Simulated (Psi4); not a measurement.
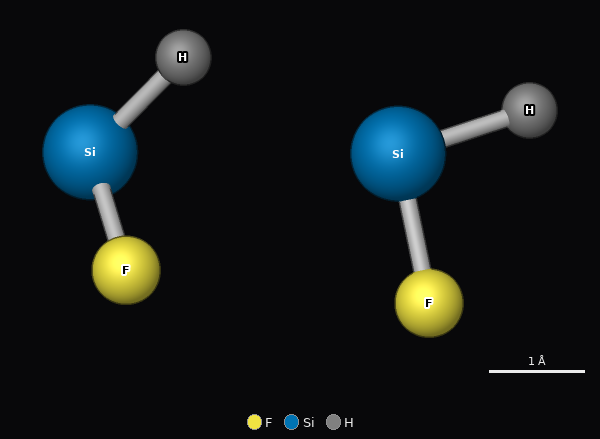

**Figure 1.** The structure as given in the input (ball-and-stick view, seen at a tilt).

## Interaction calculation, with input and output: Si₂H₂F₂ (part 1 of 2)

System: Si₂H₂F₂, SMILES F[SiH].F[SiH].
Method: SAPT2/jun-cc-pVDZ, RHF (Psi4 1.11).

### Input (run.py)
```python
import psi4

psi4.set_memory('1600 MB')
psi4.set_num_threads(1)
psi4.set_output_file('psi4.out', False)

mol = psi4.geometry("""
0 1
F     -1.086530     0.046000    -0.597900
Si     0.190470     0.651000     0.178200
H      0.896070    -0.697000     0.419700
--
0 1
F     -2.914350     3.873440     1.427220
Si    -1.362770     4.281110     1.267510
H     -0.884040     3.645310     2.586560
symmetry c1
no_reorient
no_com
""")

psi4.set_options(dict(basis='jun-cc-pVDZ', reference='rhf', scf_type='df', freeze_core='true'))

e_tot = psi4.energy("sapt2")
print('E =', round(e_tot, 9))
```

Hardware: 1 thread of AMD EPYC (Zen 3), 24 GiB of memory available, shared host.

Command:
```bash
python run.py
```

### What the program printed
```
Psi4 1.11 release

   => Loading Basis Set <=

    Name: JUN-CC-PVDZ
    Role: ORBITAL
    Keyword: BASIS

   => Loading Basis Set <=

    Name: JUN-CC-PVDZ
    Role: ORBITAL
    Keyword: BASIS

  //>>>>>>>>>>>>>>>>>>>>>>>>>>>>>>>>>>>//
  //              Dimer HF             //
  //<<<<<<<<<<<<<<<<<<<<<<<<<<<<<<<<<<<//

   => Loading Basis Set <=

    Name: JUN-CC-PVDZ
    Role: ORBITAL
    Keyword: BASIS

         ---------------------------------------------------------
                                   SCF
                              RHF Reference
                        1 Threads,   1525 MiB Core
         ---------------------------------------------------------

  ==> Geometry <==

    Molecular point group: c1
    Full point group: C1

    Geometry (in Angstrom), charge = 0, multiplicity = 1:

       Center              X                  Y                   Z               Mass
    ------------   -----------------  -----------------  -----------------  -----------------
         F           -1.086530000000     0.046000000000    -0.597900000000    18.998403162730
         SI           0.190470000000     0.651000000000     0.178200000000    27.976926534650
         H            0.896070000000    -0.697000000000     0.419700000000     1.007825032230
         F           -2.914350000000     3.873440000000     1.427220000000    18.998403162730
         SI          -1.362770000000     4.281110000000     1.267510000000    27.976926534650
         H           -0.884040000000     3.645310000000     2.586560000000     1.007825032230

  Running in c1 symmetry.

  Rotational constants: A =      0.26080  B =      0.01527  C =      0.01463 [cm^-1]
  Rotational constants: A =   7818.62024  B =    457.88803  C =    438.69076 [MHz]
  Nuclear repulsion =  164.642535298887253

  Charge       = 0
  Multiplicity = 1
  Electrons    = 48
  Nalpha       = 24
  Nbeta        = 24

  ==> Algorithm <==

  SCF Algorithm Type is DF.
  DIIS enabled.
  MOM disabled.
  Fractional occupation disabled.
  Guess Type is SAD.
  Energy threshold   = 1.00e-08
  Density threshold  = 1.00e-08
  Integral threshold = 1.00e-12

  ==> Primary Basis <==

  Basis Set: JUN-CC-PVDZ
    Blend: JUN-CC-PVDZ
    Number of shells: 42
    Number of basis functions: 90
    Number of Cartesian functions: 94
    Spherical Harmonics?: true
    Max angular momentum: 2

   => Loading Basis Set <=

    Name: (JUN-CC-PVDZ AUX)
    Role: JKFIT
    Keyword: DF_BASIS_SCF

  ==> Integral Setup <==

  DFHelper Memory: AOs need 0.028 GiB; user supplied 1.118 GiB.
  SCF_SUBTYPE=INCORE selected. In-core MEM_DF algorithm will be used.
  Using in-core AOs.

  ==> MemDFJK: Density-Fitted J/K Matrices <==

    J tasked:                   Yes
    K tasked:                   Yes
    wK tasked:                   No
    Memory [MiB]:              1144
    Algorithm:                 Core
    Schwarz Cutoff:           1E-12
    Mask sparsity (%):       4.6667
    Fitting Condition:        1E-10

   => Auxiliary Basis Set <=

  Basis Set: (JUN-CC-PVDZ AUX)
    Blend: JUN-CC-PVDZ-JKFIT
    Number of shells: 150
    Number of basis functions: 446
    Number of Cartesian functions: 512
    Spherical Harmonics?: true
    Max angular momentum: 3

  Minimum eigenvalue in the overlap matrix is 3.4605041084E-03.
  Reciprocal condition number of the overlap matrix is 6.9376367290E-04.
    Using symmetric orthogonalization.

  ==> Pre-Iterations <==

  SCF Guess: Superposition of Atomic Densities via on-the-fly atomic UHF (no occupation information).

   -------------------------
    Irrep   Nso     Nmo
   -------------------------
     A         90      90
   -------------------------
    Total      90      90
   -------------------------

  ==> Iterations <==

                           Total Energy        Delta E     RMS |[F,P]|

   @DF-RHF iter SAD:  -776.42903386405601   -7.76429e+02   0.00000e+00
   @DF-RHF iter   1:  -777.81781507276753   -1.38878e+00   4.90080e-03 ADIIS/DIIS
   @DF-RHF iter   2:  -777.87608506762217   -5.82700e-02   3.45729e-03 ADIIS/DIIS
   @DF-RHF iter   3:  -777.90719376292589   -3.11087e-02   3.06824e-04 ADIIS/DIIS
   @DF-RHF iter   4:  -777.90832016489367   -1.12640e-03   5.39133e-05 DIIS
   @DF-RHF iter   5:  -777.90837512965084   -5.49648e-05   1.59036e-05 DIIS
   @DF-RHF iter   6:  -777.90838052085826   -5.39121e-06   6.06795e-06 DIIS
   @DF-RHF iter   7:  -777.90838105979253   -5.38934e-07   3.08578e-06 DIIS
   @DF-RHF iter   8:  -777.90838124985339   -1.90061e-07   1.24556e-06 DIIS
   @DF-RHF iter   9:  -777.90838131040300   -6.05496e-08   3.33849e-07 DIIS
   @DF-RHF iter  10:  -777.90838131453552   -4.13252e-09   8.33718e-08 DIIS
   @DF-RHF iter  11:  -777.90838131472447   -1.88948e-10   1.87903e-08 DIIS
   @DF-RHF iter  12:  -777.90838131473265   -8.18545e-12   4.71428e-09 DIIS
  Energy and wave function converged.

  ==> Post-Iterations <==

    Orbital Energies [Eh]
    ---------------------

    Doubly Occupied:

       1A    -68.869035     2A    -68.851365     3A    -26.311681
       4A    -26.299010     5A     -6.208937     6A     -6.191292
       7A     -4.312039     8A     -4.311527     9A     -4.308443
      10A     -4.294237    11A     -4.293605    12A     -4.290693
      13A     -1.607301    14A     -1.595020    15A     -0.771623
      16A     -0.758819    17A     -0.685154    18A     -0.672754
      19A     -0.668230    20A     -0.656479    21A     -0.578018
      22A     -0.562665    23A     -0.369023    24A     -0.347973

    Virtual:

      25A     -0.003980    26A      0.015287    27A      0.043714
      28A      0.059658    29A      0.066467    30A      0.072503
      31A      0.080584    32A      0.091607    33A      0.101561
      34A      0.136721    35A      0.159181    36A      0.173159
      37A      0.207635    38A      0.226823    39A      0.262137
      40A      0.272842    41A      0.280661    42A      0.293990
      43A      0.302542    44A      0.341536    45A      0.452807
      46A      0.465976    47A      0.475556    48A      0.489793
      49A      0.508830    50A      0.518655    51A      0.538281
      52A      0.557014    53A      0.574529    54A      0.584623
      55A      0.593127    56A      0.616040    57A      0.620727
      58A      0.625612    59A      0.637782    60A      0.667080
      61A      0.688312    62A      0.747463    63A      0.912460
      64A      0.934736    65A      1.058194    66A      1.078594
      67A      1.639541    68A      1.643762    69A      1.653457
      70A      1.665927    71A      1.717284    72A      1.741529
      73A      1.787847    74A      1.800175    75A      1.835549
      76A      1.870071    77A      2.144115    78A      2.166119
      79A      2.663277    80A      2.697106    81A      3.962444
      82A      3.965167    83A      3.974459    84A      3.977138
      85A      4.013771    86A      4.026343    87A      4.038869
      88A      4.050915    89A      4.266163    90A      4.278603

    Final Occupation by Irrep:
              A
    DOCC [    24 ]
    NA   [    24 ]
    NB   [    24 ]

  @DF-RHF Final Energy:  -777.90838131473265

   => Energetics <=

    Nuclear Repulsion Energy =            164.6425352988872532
    One-Electron Energy =               -1409.4719866557684327
    Two-Electron Energy =                 466.9210700421485853
    Total Energy =                       -777.9083813147326509

Computation Completed

Properties will be evaluated at   0.000000,   0.000000,   0.000000 [a0]

Properties computed using the SCF density matrix

 Multipole Moments:

 ------------------------------------------------------------------------------------
     Multipole            Electronic (a.u.)      Nuclear  (a.u.)        Total (a.u.)
 ------------------------------------------------------------------------------------

 L = 1.  Multiply by 2.5417464519 to convert [e a0] to [Debye]
 Dipole X            :        100.1377181          -99.0369369            1.1007813
 Dipole Y            :       -202.7524729          202.7162316           -0.0362413
 Dipole Z            :        -57.7558916           58.0336405            0.2777489
 Magnitude           :                                                    1.1358597

 ------------------------------------------------------------------------------------

	total time  =          2 seconds =       0.03 minutes

  //>>>>>>>>>>>>>>>>>>>>>>>>>>>>>>>>>>>//
  //            Monomer A HF           //
  //<<<<<<<<<<<<<<<<<<<<<<<<<<<<<<<<<<<//

  ==> Geometry <==

    Molecular point group: c1
    Full point group: C1

    Geometry (in Angstrom), charge = 0, multiplicity = 1:

       Center              X                  Y                   Z               Mass
    ------------   -----------------  -----------------  -----------------  -----------------
         F           -1.086530000000     0.046000000000    -0.597900000000    18.998403162730
         SI           0.190470000000     0.651000000000     0.178200000000    27.976926534650
         H            0.896070000000    -0.697000000000     0.419700000000     1.007825032230
      Gh(F)          -2.914350000000     3.873440000000     1.427220000000    18.998403162730
      Gh(SI)         -1.362770000000     4.281110000000     1.267510000000    27.976926534650
      Gh(H)          -0.884040000000     3.645310000000     2.586560000000     1.007825032230

  Running in c1 symmetry.

  Rotational constants: A =      0.26080  B =      0.01527  C =      0.01463 [cm^-1]
  Rotational constants: A =   7818.62024  B =    457.88803  C =    438.69076 [MHz]
  Nuclear repulsion =   48.194575348987868

  Charge       = 0
  Multiplicity = 1
  Electrons    = 24
  Nalpha       = 12
  Nbeta        = 12

  ==> Iterations <==

                           Total Energy        Delta E     RMS |[F,P]|

   @DF-RHF iter SAD:  -388.20002257713691   -3.88200e+02   0.00000e+00
   @DF-RHF iter   1:  -388.91779259235761   -7.17770e-01   3.39344e-03 ADIIS/DIIS
   @DF-RHF iter   2:  -388.93908516519184   -2.12926e-02   2.39559e-03 ADIIS/DIIS
   @DF-RHF iter   3:  -388.95346915136810   -1.43840e-02   1.54820e-04 ADIIS/DIIS
   @DF-RHF iter   4:  -388.95366445754780   -1.95306e-04   2.24845e-05 DIIS
   @DF-RHF iter   5:  -388.95367048194527   -6.02440e-06   5.64260e-06 DIIS
   @DF-RHF iter   6:  -388.95367091894087   -4.36996e-07   1.17565e-06 DIIS
   @DF-RHF iter   7:  -388.95367093782858   -1.88877e-08   2.84869e-07 DIIS
   @DF-RHF iter   8:  -388.95367093912682   -1.29825e-09   6.34354e-08 DIIS
   @DF-RHF iter   9:  -388.95367093921845   -9.16316e-11   2.08580e-08 DIIS
   @DF-RHF iter  10:  -388.95367093923301   -1.45519e-11   8.16295e-09 DIIS
  Energy and wave function converged.

  ==> Post-Iterations <==

    Final Occupation by Irrep:
              A
    DOCC [    12 ]
    NA   [    12 ]
    NB   [    12 ]

  @DF-RHF Final Energy:  -388.95367093923301

   => Energetics <=

    Nuclear Repulsion Energy =             48.1945753489878683
    One-Electron Energy =                -636.5476335328388586
    Two-Electron Energy =                 199.3993872446179694
    Total Energy =                       -388.9536709392330067

Computation Completed
```

Time and hardware: the Psi4 run behind this (6 atoms in its input) took 7.2 s of wall time on one thread of AMD EPYC 7B13 (Zen 3). The machine was shared with other jobs.
